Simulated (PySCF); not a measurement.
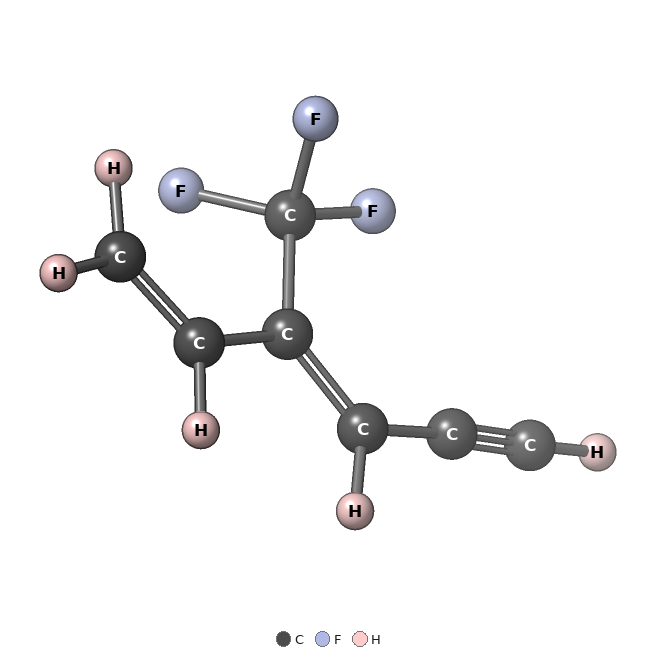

Orthographic view. Atoms fade into the background with distance from the viewer. Geometry: an end point of a reaction path computed with GFN2-xTB.

Q: Write the InChI string.

A: InChI=1S/C7H5F3/c1-3-5-6(4-2)7(8,9)10/h1,4-5H,2H2/b6-5-

Time and hardware: the PBE0/pcSseg-1 NMR shielding run behind this (15 atoms in its input) took 38 s (wall time) on one thread of Arm Neoverse V1, with a peak memory of 0.85 GiB. The host was shared with other jobs, which can slow a run.
